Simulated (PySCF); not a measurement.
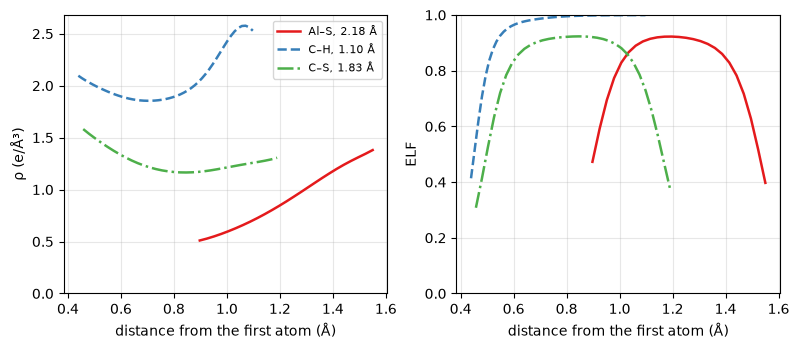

Figure. C₃H₉AlS₃ (Al(SMe)3). Electron density and electron localisation function along straight lines between neighbouring atoms. The curves leave out the atomic cores.

Geometry: PBE0-D3(BJ)/def2-SVP.

All numbers below come from wB97X-D/def2-SVPD, SCF density, gas phase in PySCF 2.14.0.

```xyz
16

Al    0.0064   -0.0028    0.0036
S     1.3598    0.9873   -1.3842
C     2.0806   -0.4367   -2.2828
H     1.7104   -1.4032   -1.9143
H     3.1715   -0.4066   -2.1642
H     1.8274   -0.3446   -3.3472
S    -1.2199    1.1814    1.3556
C    -0.7114    2.8908    0.9442
H    -0.2420    3.3415    1.8286
H    -1.6090    3.4637    0.6770
H    -0.0031    2.9332    0.1055
S    -0.1313   -2.1758    0.0406
C    -1.3780   -2.4600    1.3519
H    -0.9142   -3.0497    2.1534
H    -2.2136   -3.0268    0.9205
H    -1.7680   -1.5257    1.7781
```

Q: What can be read from the curves?

A: Al–S (2.18 Å): ρ is about 0.69 e/Å³ halfway; the ELF peaks at about 0.90 in the valence shell of S, 1.0 Å from its nucleus, and is about 0.90 at the midpoint.
C–H (1.10 Å): the density is about 1.9 e/Å³ at the midpoint; the ELF climbs to about 1 towards the hydrogen, as it does in any bond to H (a covalent bond by its length).
C–S (1.83 Å): ρ at the midpoint is about 1.2 e/Å³; the ELF peaks at about 0.90 between the atoms, as expected for a covalent bond.

Time and hardware: the TDDFT wB97X-D/def2-SVPD run behind this (16 atoms in its input) took 75 s on one thread of Arm Neoverse V1, with a peak memory of 1.1 GiB. The host was shared with other jobs, which can slow a run.
